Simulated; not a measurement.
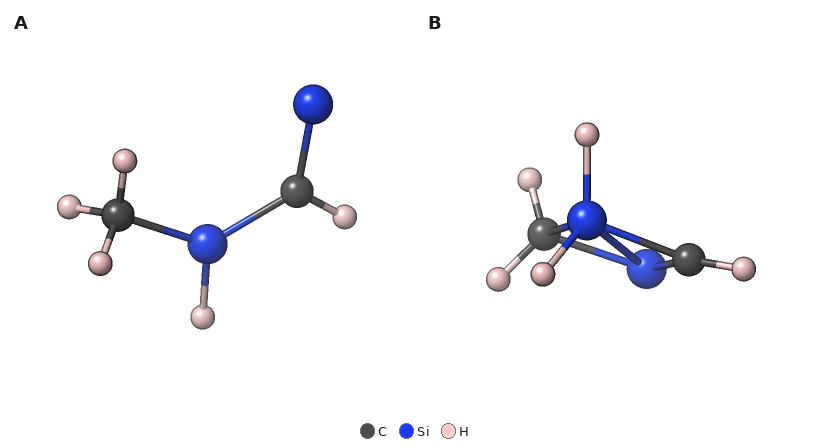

2 stationary structures of one formula. State: charge +1, singlet. Geometries: PBE0-D4/def2-TZVP. Electronic energies: RHF-CCSD(T) (frozen core)/def2-TZVPP, without zero-point energy. No frequency run is at hand to confirm each as a minimum. Each is one conformer, not always the lowest.

> Which is lowest in energy, and by how much?

A is lowest; B lies 113.2 kJ/mol above it.

Give E(B) − E(A) in kJ/mol at these levels too: B3LYP-D4/def2-TZVPP; PBE0-D4/def2-TZVP; PBE-D4/def2-TZVPP; ωB97M-V/def2-TZVPP; RHF-CCSD(T) (frozen core)/def2-TZVPP; PBE0-D4/def2-TZVPP; r2SCAN-D4/def2-TZVPP.

```
                               level  E(B) − E(A) (kJ/mol)
                 B3LYP-D4/def2-TZVPP                +133.8
                   PBE0-D4/def2-TZVP                +109.7
                   PBE-D4/def2-TZVPP                 +94.2
                  ωB97M-V/def2-TZVPP                +135.0
RHF-CCSD(T) (frozen core)/def2-TZVPP                +113.2
                  PBE0-D4/def2-TZVPP                +110.3
                r2SCAN-D4/def2-TZVPP                 +91.7
```

Timing: 14 timed runs behind this (inputs of 9 atoms) took 2.8 to 76 s of wall time each (median 6.8 s), on 2 threads of Arm Neoverse V2. Of these: PBE-D4/def2-TZVPP (2 runs), 2.8 to 3.7 s each; CCSD(T)/def2-TZVPP (2 runs), 71 to 76 s each. Each time covers all that its run computed. The hosts were shared, so the times are rough. The program was a development build.
